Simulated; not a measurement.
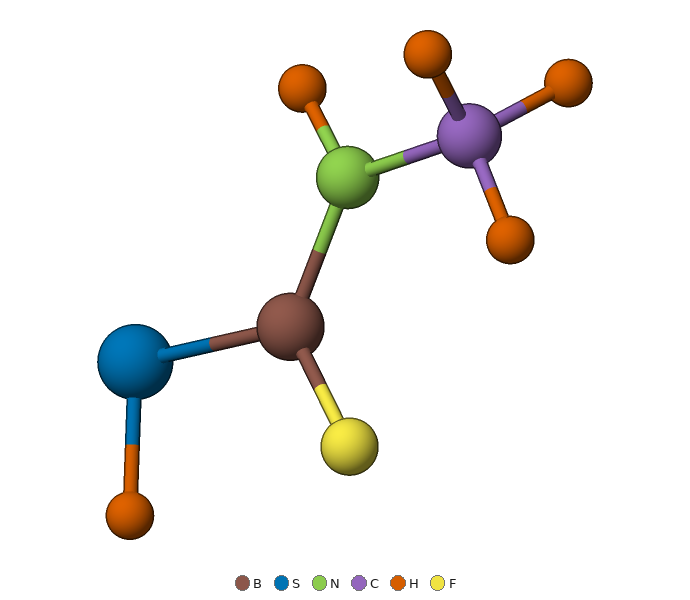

Harmonic vibrations computed with RKS PBE0-D4/def2-TZVP at a stationary point of the same level.

Question: Is this a minimum or a saddle point?

Answer: A minimum: no imaginary frequency, and the lowest mode lies at 122 cm⁻¹.

Question: List the wavenumbers.

Answer: 24 modes: 122, 130, 199, 233, 306, 424, 570, 583, 711, 804, 1053, 1109, 1148, 1218, 1390, 1464, 1492, 1496, 1572, 2733, 3038, 3091, 3155, 3651 cm⁻¹.

The PBE0-D4/def2-TZVP vibrational analysis behind this (10 atoms in its input) took 1.9 min (wall time) on 4 threads of Arm Neoverse V1. The host was shared, so the time is rough. The program was a development build.
